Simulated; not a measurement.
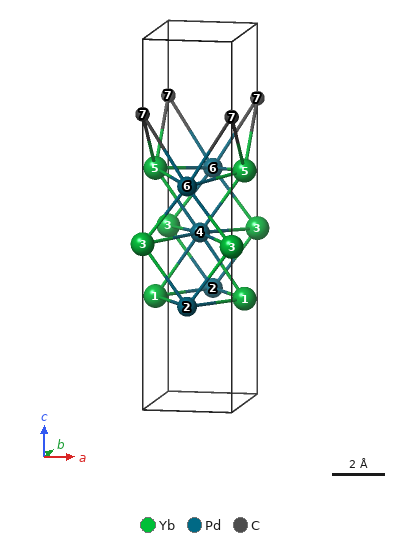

Fig. 1: The structure as given in the input (ball-and-stick view of the cell of the calculation, with the vacuum cut short, seen slightly off an axis; atoms are numbered from 1 in the order of the input).

Run report: Yb$_{3}$Pd$_{3}$C, single-point calculation (part 1 of 2)

Yb$_{3}$Pd$_{3}$C (slab, 7 atoms in the cell), computed with DFT PBE, scalar-relativistic, plane waves, PAW, no spin polarisation.

It belongs to a series of runs on one base structure; here: C lifted by +2.00 A from its best place. Figures and captions count atoms from 1; the log counts them from 0 in places.

Log:
```
Engine: dft, x86_64-unknown-linux-gnu
Pseudopotentials: kind: paw
Pseudopotential: Yb, paw, valence charge 24, recommended cutoff 420 eV (normal), Yb.paw
Pseudopotential: Pd, paw, valence charge 18, recommended cutoff 420 eV (normal), Pd.paw
Pseudopotential: C, paw, valence charge 4, recommended cutoff 420 eV (normal), C.paw
Functional definition: PBE
  parameter kappa = 0.804
  parameter beta = 0.06672455060314922
  exchange = pbe_x(kappa = kappa, mu = beta*pi^2/3)
  correlation = pbe_c(beta = beta)
Crystal: 7 atoms, lattice volume = 415.864 Å³
Basis set: ecut = 420 eV, 8135 PW (Γ), exchange–correlation on 48×72×324 points (8 copies of the dense FFT grid, shifted against one another)
Bands: 78, of which v1, the nominal top of the filled ones, is band 65 counted from 1 (64 counted from 0)
Symmetry: 4 space group operations
Space group: Pmm2 (ITA 25), of the structure as read, at distance tolerance 7.5e-5 Å
k-points: 20 of 48
Non-local potential: Yb, projectors of the file, l = 0: 3, l = 1: 2, l = 2: 2, l = 3: 3
Non-local potential: Pd, projectors of the file, l = 0: 2, l = 1: 2, l = 2: 2, l = 3: 1
Non-local potential: C, projectors of the file, l = 0: 2, l = 1: 2, l = 2: 1
PAW form: soft (Blöchl's): semilocal exchange-correlation on the pseudo side does not see the compensation charge
PAW one-centre angular grid: Yb, 590 points (default); XC on 64 Gauss nodes
PAW one-centre angular grid: Pd, 590 points (default); XC on 64 Gauss nodes
PAW one-centre angular grid: C, 110 points (default); XC on 64 Gauss nodes
Initial density: superposition of atomic densities (neutral atoms: chi_scale 0, normalization atom), corrected by the library's trained network
Initial wavefunctions: pseudopotential atomic-orbital guess
Functional: x = pbe(κ = 0.804, μ = 0.2195149727645171), c = pbe(β = 0.06672455060314922)
SCF iter   1: F=—  HF=-62550.493830 eV  |F-HF|=—  |Δ(HF+E_count)|=         —  Δρ=2.14e-2  dr2=4.25e0  ethr=1.77e-3  p=-0.227 e·Å  D=-9.87e-2 V/Å  ΔV_dip=2.37 eV  dr2_dipole=1.01e0  V_vac-E_F(+/−)=5.85/3.48 eV  ⟨swp⟩=7.8  Hψ=6448  notcnv=0  defer=3
efield: sawtooth ramp at fractional position 0.9903 (placed from the atoms, in the widest stretch of the axis that holds none; the zero of the levels goes with the place), width 0.0400; the density the first Hamiltonian is built on has a dipole p = -0.227 e·Å; the dipole correction subtracts the counter field D = -9.87e-2 V/Å, which shifts the + side's vacuum level by +2.37 eV against the − side's; the planar-averaged density in the ramp window peaks in size at 5.2e-6 e/Å³
preconditioner: auto → LDOS  [metal: Δε(μ)=0.028 eV  Ē_g=7.804 eV  σ=0.100 eV  W_gap=0.16  n_scr=80 (ndim 8)  ℏωp=18.2 eV  f_vac=0.592  D(μ)=7.52/eV (n_scr^D=32)  β→1.0]
SCF iter   2: F=—  HF=-62556.131012 eV  |F-HF|=—  |Δ(HF+E_count)|=    5.64e0  Δρ=2.55e-1  dr2=3.52e2  ethr=1.77e-3  p=-0.209 e·Å  D=-9.09e-2 V/Å  ΔV_dip=2.18 eV  dr2_dipole=3.39e1  V_vac-E_F(+/−)=4.45/2.28 eV  ⟨swp⟩=4.8  Hψ=3457  notcnv=0  defer=84  recentre
SCF iter   3: F=—  HF=-62550.459899 eV  |F-HF|=—  |Δ(HF+E_count)|=    5.67e0  Δρ=1.71e-2  dr2=2.39e0  ethr=1.77e-3  p=-0.224 e·Å  D=-9.73e-2 V/Å  ΔV_dip=2.33 eV  dr2_dipole=5.23e-1  V_vac-E_F(+/−)=5.82/3.49 eV  ⟨swp⟩=3.0  Hψ=3344  notcnv=0  defer=31
SCF iter   4: F=—  HF=-62550.408741 eV  |F-HF|=—  |Δ(HF+E_count)|=   5.12e-2  Δρ=1.37e-2  dr2=1.50e0  ethr=1.77e-3  p=-0.216 e·Å  D=-9.40e-2 V/Å  ΔV_dip=2.25 eV  dr2_dipole=2.95e-1  V_vac-E_F(+/−)=5.81/3.56 eV  ⟨swp⟩=1.1  Hψ=1804  notcnv=0  defer=37
SCF iter   5: F=—  HF=-62550.396626 eV  |F-HF|=—  |Δ(HF+E_count)|=   1.21e-2  Δρ=2.42e-2  dr2=3.78e0  ethr=1.16e-3  p=-0.209 e·Å  D=-9.10e-2 V/Å  ΔV_dip=2.18 eV  dr2_dipole=2.41e-1  V_vac-E_F(+/−)=5.72/3.54 eV  ⟨swp⟩=1.8  Hψ=2088  notcnv=0  defer=45  recentre
SCF iter   6: F=—  HF=-62550.411007 eV  |F-HF|=—  |Δ(HF+E_count)|=   1.44e-2  Δρ=1.47e-2  dr2=1.02e0  ethr=1.16e-3  p=-0.210 e·Å  D=-9.13e-2 V/Å  ΔV_dip=2.19 eV  dr2_dipole=2.35e-2  V_vac-E_F(+/−)=5.78/3.59 eV  ⟨swp⟩=1.6  Hψ=1544  notcnv=0  defer=45
SCF iter   7: F=—  HF=-62550.377013 eV  |F-HF|=—  |Δ(HF+E_count)|=   3.40e-2  Δρ=9.34e-3  dr2=4.48e-1  ethr=7.82e-4  p=-0.209 e·Å  D=-9.09e-2 V/Å  ΔV_dip=2.18 eV  dr2_dipole=2.84e-2  V_vac-E_F(+/−)=5.78/3.60 eV  ⟨swp⟩=1.6  Hψ=1769  notcnv=0  defer=50
SCF iter   8: F=—  HF=-62550.371176 eV  |F-HF|=—  |Δ(HF+E_count)|=   5.84e-3  Δρ=8.48e-3  dr2=5.97e-1  ethr=3.45e-4  p=-0.209 e·Å  D=-9.08e-2 V/Å  ΔV_dip=2.18 eV  dr2_dipole=1.20e-1  V_vac-E_F(+/−)=5.79/3.62 eV  ⟨swp⟩=1.1  Hψ=1481  notcnv=0  defer=50
SCF iter   9: F=—  HF=-62550.371122 eV  |F-HF|=—  |Δ(HF+E_count)|=   5.39e-5  Δρ=8.08e-3  dr2=5.12e-1  ethr=3.45e-4  p=-0.208 e·Å  D=-9.06e-2 V/Å  ΔV_dip=2.17 eV  dr2_dipole=9.99e-2  V_vac-E_F(+/−)=5.79/3.62 eV  ⟨swp⟩=1.1  Hψ=1479  notcnv=0  defer=50
SCF iter  10: F=—  HF=-62550.361256 eV  |F-HF|=—  |Δ(HF+E_count)|=   9.87e-3  Δρ=3.72e-3  dr2=1.07e-1  ethr=3.45e-4  p=-0.208 e·Å  D=-9.06e-2 V/Å  ΔV_dip=2.17 eV  dr2_dipole=1.95e-2  V_vac-E_F(+/−)=5.77/3.60 eV  ⟨swp⟩=1.1  Hψ=1480  notcnv=0  defer=50
SCF iter  11: F=—  HF=-62550.360821 eV  |F-HF|=—  |Δ(HF+E_count)|=   4.35e-4  Δρ=6.85e-3  dr2=2.71e-1  ethr=8.27e-5  p=-0.212 e·Å  D=-9.23e-2 V/Å  ΔV_dip=2.21 eV  dr2_dipole=4.50e-4  V_vac-E_F(+/−)=5.76/3.55 eV  ⟨swp⟩=1.6  Hψ=1539  notcnv=0  defer=50  recentre
SCF iter  12: F=—  HF=-62550.358345 eV  |F-HF|=—  |Δ(HF+E_count)|=   2.48e-3  Δρ=4.54e-3  dr2=1.23e-1  ethr=8.27e-5  p=-0.209 e·Å  D=-9.10e-2 V/Å  ΔV_dip=2.18 eV  dr2_dipole=2.32e-3  V_vac-E_F(+/−)=5.76/3.58 eV  ⟨swp⟩=1.1  Hψ=1505  notcnv=0  defer=51
SCF iter  13: F=—  HF=-62550.357479 eV  |F-HF|=—  |Δ(HF+E_count)|=   8.66e-4  Δρ=2.18e-3  dr2=2.50e-2  ethr=8.27e-5  p=-0.210 e·Å  D=-9.12e-2 V/Å  ΔV_dip=2.18 eV  dr2_dipole=3.15e-4  V_vac-E_F(+/−)=5.77/3.58 eV  ⟨swp⟩=1.4  Hψ=1492  notcnv=0  defer=51
SCF iter  14: F=—  HF=-62550.357644 eV  |F-HF|=—  |Δ(HF+E_count)|=   1.65e-4  Δρ=3.74e-3  dr2=1.19e-1  ethr=1.92e-5  p=-0.209 e·Å  D=-9.10e-2 V/Å  ΔV_dip=2.18 eV  dr2_dipole=3.44e-2  V_vac-E_F(+/−)=5.75/3.57 eV  ⟨swp⟩=1.8  Hψ=1642  notcnv=0  defer=52  recentre
SCF iter  15: F=—  HF=-62550.357933 eV  |F-HF|=—  |Δ(HF+E_count)|=   2.89e-4  Δρ=4.05e-3  dr2=9.81e-2  ethr=1.92e-5  p=-0.211 e·Å  D=-9.17e-2 V/Å  ΔV_dip=2.20 eV  dr2_dipole=1.45e-2  V_vac-E_F(+/−)=5.75/3.56 eV  ⟨swp⟩=1.1  Hψ=1681  notcnv=0  defer=59
SCF iter  16: F=—  HF=-62550.356892 eV  |F-HF|=—  |Δ(HF+E_count)|=   1.04e-3  Δρ=2.84e-3  dr2=4.64e-2  ethr=1.92e-5  p=-0.212 e·Å  D=-9.22e-2 V/Å  ΔV_dip=2.21 eV  dr2_dipole=3.28e-3  V_vac-E_F(+/−)=5.76/3.55 eV  ⟨swp⟩=1.1  Hψ=1483  notcnv=0  defer=59
SCF iter  17: F=—  HF=-62550.358583 eV  |F-HF|=—  |Δ(HF+E_count)|=   1.69e-3  Δρ=5.25e-3  dr2=1.87e-1  ethr=1.92e-5  p=-0.213 e·Å  D=-9.29e-2 V/Å  ΔV_dip=2.23 eV  dr2_dipole=3.54e-2  V_vac-E_F(+/−)=5.76/3.53 eV  ⟨swp⟩=1.1  Hψ=1511  notcnv=0  defer=60  recentre
SCF iter  18: F=—  HF=-62550.356569 eV  |F-HF|=—  |Δ(HF+E_count)|=   2.01e-3  Δρ=8.44e-4  dr2=1.30e-2  ethr=1.92e-5  p=-0.212 e·Å  D=-9.24e-2 V/Å  ΔV_dip=2.21 eV  dr2_dipole=4.81e-3  V_vac-E_F(+/−)=5.76/3.55 eV  ⟨swp⟩=1.1  Hψ=1480  notcnv=0  defer=60
SCF iter  19: F=—  HF=-62550.356713 eV  |F-HF|=—  |Δ(HF+E_count)|=   1.44e-4  Δρ=2.06e-3  dr2=2.37e-2  ethr=1.00e-5  p=-0.214 e·Å  D=-9.31e-2 V/Å  ΔV_dip=2.23 eV  dr2_dipole=1.27e-3  V_vac-E_F(+/−)=5.77/3.54 eV  ⟨swp⟩=1.4  Hψ=1513  notcnv=0  defer=60
SCF iter  20: F=—  HF=-62550.356429 eV  |F-HF|=—  |Δ(HF+E_count)|=   2.84e-4  Δρ=3.94e-4  dr2=1.57e-3  ethr=1.00e-5  p=-0.214 e·Å  D=-9.31e-2 V/Å  ΔV_dip=2.23 eV  dr2_dipole=5.38e-4  V_vac-E_F(+/−)=5.77/3.54 eV  ⟨swp⟩=1.1  Hψ=1479  notcnv=0  defer=60
SCF iter  21: F=—  HF=-62550.356407 eV  |F-HF|=—  |Δ(HF+E_count)|=   2.27e-5  Δρ=2.42e-4  dr2=4.35e-4  ethr=1.21e-6  p=-0.214 e·Å  D=-9.32e-2 V/Å  ΔV_dip=2.23 eV  dr2_dipole=1.21e-4  V_vac-E_F(+/−)=5.77/3.54 eV  ⟨swp⟩=1.8  Hψ=1733  notcnv=0  defer=60
SCF iter  22: F=—  HF=-62550.356418 eV  |F-HF|=—  |Δ(HF+E_count)|=   1.14e-5  Δρ=4.25e-4  dr2=1.30e-3  ethr=3.35e-7  p=-0.214 e·Å  D=-9.33e-2 V/Å  ΔV_dip=2.23 eV  dr2_dipole=2.43e-4  V_vac-E_F(+/−)=5.77/3.54 eV  ⟨swp⟩=1.4  Hψ=1697  notcnv=0  defer=60  recentre
SCF iter  23: F=—  HF=-62550.356397 eV  |F-HF|=—  |Δ(HF+E_count)|=   2.06e-5  Δρ=8.07e-5  dr2=4.22e-5  ethr=3.35e-7  p=-0.214 e·Å  D=-9.33e-2 V/Å  ΔV_dip=2.24 eV  dr2_dipole=2.10e-6  V_vac-E_F(+/−)=5.77/3.54 eV  ⟨swp⟩=1.1  Hψ=1478  notcnv=0  defer=60
SCF iter  24: F=—  HF=-62550.356775 eV  |F-HF|=—  |Δ(HF+E_count)|=   3.78e-4  Δρ=1.47e-4  dr2=1.27e-4  ethr=3.24e-8  p=-0.215 e·Å  D=-9.34e-2 V/Å  ΔV_dip=2.24 eV  dr2_dipole=1.70e-5  V_vac-E_F(+/−)=5.77/3.53 eV  ⟨swp⟩=1.4  Hψ=1622  notcnv=0  defer=60
SCF iter  25: F=—  HF=-62550.356777 eV  |F-HF|=—  |Δ(HF+E_count)|=   1.89e-6  Δρ=1.67e-4  dr2=2.07e-4  ethr=3.24e-8  p=-0.215 e·Å  D=-9.35e-2 V/Å  ΔV_dip=2.24 eV  dr2_dipole=4.75e-5  V_vac-E_F(+/−)=5.77/3.53 eV  ⟨swp⟩=1.1  Hψ=1478  notcnv=0  defer=60
SCF iter  26: F=—  HF=-62550.356775 eV  |F-HF|=—  |Δ(HF+E_count)|=   2.01e-6  Δρ=3.00e-5  dr2=5.03e-6  ethr=3.24e-8  p=-0.215 e·Å  D=-9.35e-2 V/Å  ΔV_dip=2.24 eV  dr2_dipole=1.53e-7  V_vac-E_F(+/−)=5.77/3.53 eV  ⟨swp⟩=1.1  Hψ=1478  notcnv=0  defer=60
SCF iter  27: F=—  HF=-62550.356775 eV  |F-HF|=—  |Δ(HF+E_count)|=   4.70e-7  Δρ=5.84e-5  dr2=1.77e-5  ethr=3.87e-9  p=-0.215 e·Å  D=-9.35e-2 V/Å  ΔV_dip=2.24 eV  dr2_dipole=4.68e-9  V_vac-E_F(+/−)=5.77/3.53 eV  ⟨swp⟩=1.6  Hψ=1540  notcnv=0  defer=60  recentre
SCF iter  28: F=—  HF=-62550.356775 eV  |F-HF|=—  |Δ(HF+E_count)|=   1.27e-7  Δρ=3.78e-5  dr2=7.49e-6  ethr=3.87e-9  p=-0.215 e·Å  D=-9.35e-2 V/Å  ΔV_dip=2.24 eV  dr2_dipole=6.32e-8  V_vac-E_F(+/−)=5.77/3.53 eV  ⟨swp⟩=1.1  Hψ=1478  notcnv=0  defer=60
SCF iter  29: F=—  HF=-62550.356775 eV  |F-HF|=—  |Δ(HF+E_count)|=   2.12e-7  Δρ=1.53e-5  dr2=1.38e-6  ethr=3.87e-9  p=-0.215 e·Å  D=-9.35e-2 V/Å  ΔV_dip=2.24 eV  dr2_dipole=5.58e-8  V_vac-E_F(+/−)=5.77/3.53 eV  ⟨swp⟩=1.1  Hψ=1480  notcnv=0  defer=60
SCF iter  30: F=—  HF=-62550.356775 eV  |F-HF|=—  |Δ(HF+E_count)|=   2.10e-7  Δρ=5.82e-6  dr2=3.85e-7  ethr=1.06e-9  p=-0.215 e·Å  D=-9.35e-2 V/Å  ΔV_dip=2.24 eV  dr2_dipole=1.08e-7  V_vac-E_F(+/−)=5.77/3.53 eV  ⟨swp⟩=1.2  Hψ=1528  notcnv=0  defer=60
SCF iter  31: F=—  HF=-62550.356776 eV  |F-HF|=—  |Δ(HF+E_count)|=   1.66e-7  Δρ=6.08e-6  dr2=2.77e-7  ethr=2.96e-10  p=-0.215 e·Å  D=-9.35e-2 V/Å  ΔV_dip=2.24 eV  dr2_dipole=5.68e-8  V_vac-E_F(+/−)=5.77/3.53 eV  ⟨swp⟩=1.6  Hψ=1567  notcnv=0  defer=60
SCF iter  32: F=-62550.356776 eV  HF=-62550.356776 eV  |F-HF|=1.44e-8  |Δ(HF+E_count)|=   6.69e-8  Δρ=2.05e-6  dr2=2.25e-8  ethr=7.69e-11  p=-0.215 e·Å  D=-9.35e-2 V/Å  ΔV_dip=2.24 eV  dr2_dipole=5.21e-10  V_vac-E_F(+/−)=5.77/3.53 eV  ⟨swp⟩=15.9  Hψ=12721  notcnv=0
SCF 1 converged in 32 iterations: F = -62550.356776 eV  dr2 = 2.25e-8
  greatest PAW one-centre occupation: 0.999 electrons in one spin orbital (limit 2), on the Pd atom at site 1 (counted from 0), in its partial waves of l = 0
```

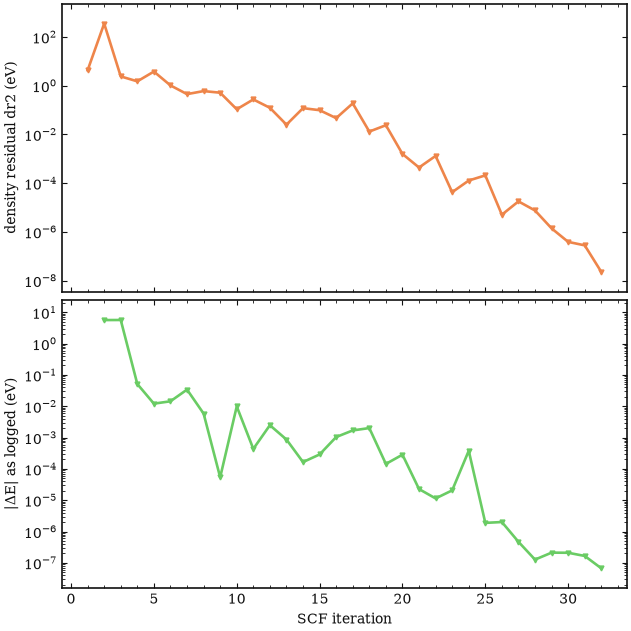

Fig. 2: Convergence of the self-consistent field: density residual dr2 and size of the energy change against the SCF iteration. The residual falls unevenly and jumps up by a factor of two or more 8 times on the way down.

```
WARN: The output density's exchange-correlation potential varies sharply where the density is thin. Do not read a vacuum level from v_tot or v_xc, or from such a field of the output density. On a cell that repeats whose density bears no net charge and no dipole along the vacuum's axis use v_es (v_loc + v_h of the components); under efield.dipole_correction with no amplitude use v_es + v_field, which holds any external_charges[].barrier, or the levels of the report's work_function block, which leave it out; under a non-zero efield.amplitude the vacuum is tilted and has no level; on a cell that repeats and bears such a dipole with no correction it is tilted too, and efield.dipole_correction with no amplitude gives each side of its ramp a level where efield: is served; in a cell that repeats whose density bears a net charge (total_charge, or a fill off its count) it is curved and has none; of a slab under crystal.periodic whose density bears no net charge use v_es, which has a level on each side, short of where the two are joined; of another it falls or rises all the way out and has none; of a slab beside external_charges read slab_vacuum_level instead, which it has where they leave it neutral. The grid or the basis barely resolves most such structure, and the values can differ between equally converged runs; as a rule a tighter scf.convergence.dr2_threshold does not remove it. Where the density itself ripples (under the LDA too) a higher basis.ecutwfc lessens it. The files hold the spikes' plane waves up to the density's cutoff. Files: v_tot_of_output_density and the like, and their columns of v_z.tsv (output.write_potential); v_xc_of_output_density and the like, and their columns of v_comp_z.tsv (output.write_potential_components). Measured: with its Gaussian average of σ = 0.25 Å subtracted twice, the exchange-correlation potential is over 0.1 eV at 41 of the grid points where the equally averaged density (valence and model cores) is under 1e-3 e/Å³, and 0.244 eV at the most among them, at an averaged density of 1.2e-7 e/Å³. The input density's (outcome.potential() and, of a run that writes arrays, v_tot and v_xc) is over 0.1 eV, so measured, at 41 points of its own thin density, 0.203 eV at the most. See output.write_potential in the manual, Limitations
SCF converged after 32 iterations
Free energy (F): -62550.356776 eV
Harris-Foulkes:  -62550.356776 eV  (|F-HF|=1.44e-8)
Internal energy: -62550.271561 eV  (E = F + TS)
E sigma→0 (E₀):  -62550.314168 eV
Entropy (-TS):   -0.085215 eV (-12.174 meV/atom)
```

The PBE single point behind this (7 atoms in its input) took 35 s of wall time on 4 threads of Intel Xeon Platinum 8488C (Sapphire Rapids), with a peak memory of 1.3 GiB. Command: `dft run input.yaml --threads 4 --pin off --max-ram 10240MiB --backend cpu --events-out ev --progress --plain --runs-dir out`. The host was shared with other jobs. The program was a development build.
